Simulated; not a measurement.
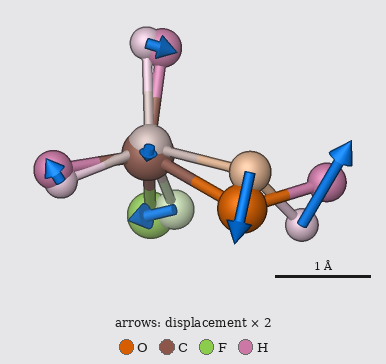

A relaxation of CH3FO. The starting structure is drawn faded, the final one solid; blue arrows show the displacements, 2 times their true length. The two geometries are superimposed by the best rigid fit.

A ball-and-stick model, seen from a free direction.

The run prepares the start of a later molecular dynamics calculation, from a guessed geometry.

The calculation used RKS revPBE/STO-3G. Settings: no spin polarisation; force threshold 0.02 eV/Å; at most 40 steps.

Describe the change and its energy.

An H atom moves most after the best rigid fit: 0.55 Å. By element the largest moves are H 0.55 Å, O 0.39 Å, F 0.30 Å, C 0.10 Å. Some distances before and after: C–O 1.393 → 1.476 Å, C–F 1.370 → 1.420 Å, C–H 1.087 → 1.132 Å, H–O 0.998 → 1.041 Å. Bond angles that change, for instance: O–C–H 110.5° → 104.7°, O–C–F 107.0° → 112.1°, O–C–H 108.2° → 112.0°. Among other motions, groups turn about C–O by about 65°. The energy falls by 13.0 kcal/mol in 11 accepted moves (13 points after the start). Largest force component: 4 eV/Å at the start, 0.0065 eV/Å at the end. The line search rejected the trial steps at points 6, 12 of the run, counted from 0. Cost: 10 s on 1 thread of Arm Neoverse V2, with other jobs on the host, peak memory 0.1 GiB.

Limits of the set-up: STO-3G is a minimal basis, so the numbers are rough.
